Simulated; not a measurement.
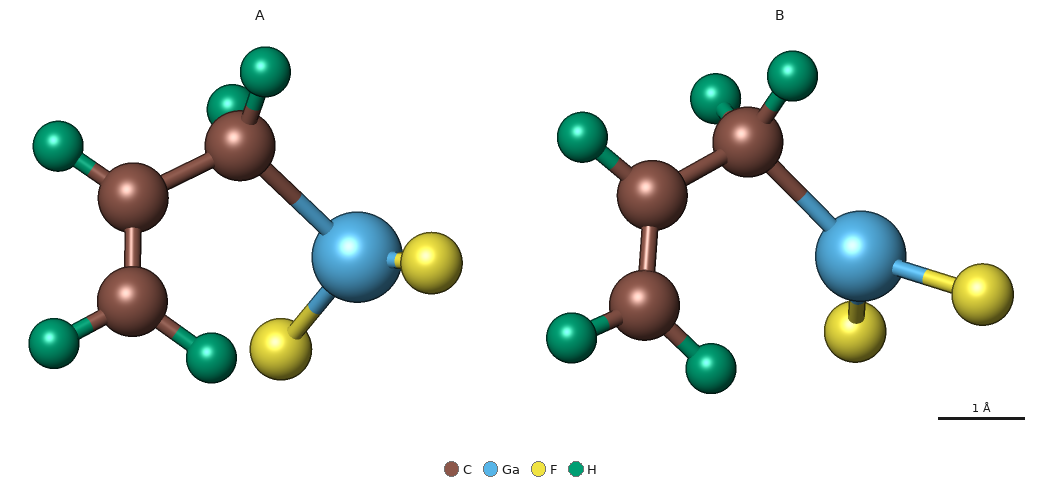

Two geometries of C3H5F2Ga (coarse preliminary run), drawn at one scale. One is the start of a relaxation, the other its converged end. The picture is a ball-and-stick view, seen at a tilt.

Theory: RKS PBE-D4/def2-SVP. Settings: force threshold 0.03 eV/Å; at most 200 steps.

Question: Which of the two is the end point?

Answer: Structure B is the relaxed one. The start comes from a force field. Over 15 accepted moves (16 points after the start) the energy falls by 521.8 kcal/mol. The largest force component goes from 110 to 0.028 eV/Å. The line search rejected the trial step at point 7 of the run, counted from 0. An F atom moves most after the best rigid fit: 0.69 Å. By element the largest moves are F 0.69 Å, H 0.46 Å, C 0.29 Å, Ga 0.20 Å. Some distances before and after: F–Ga 1.124 → 1.767 Å, F–Ga 1.949 → 1.767 Å, C–Ga 2.073 → 1.967 Å, C–C 1.289 → 1.344 Å. Bond angles that change, for instance: F–Ga–F 139.3° → 111.1°, Ga–C–H 85.4° → 107.9°, C–Ga–F 107.6° → 124.7°.

Run time: the run behind this (11 atoms in its input) needed 23 s of wall time on 4 threads of Arm Neoverse V2. Command: `dft run in.yaml --threads 4 --pin off --events-out ev --progress --plain --max-ram 11315MiB`. The host was shared, and the program was a development build.
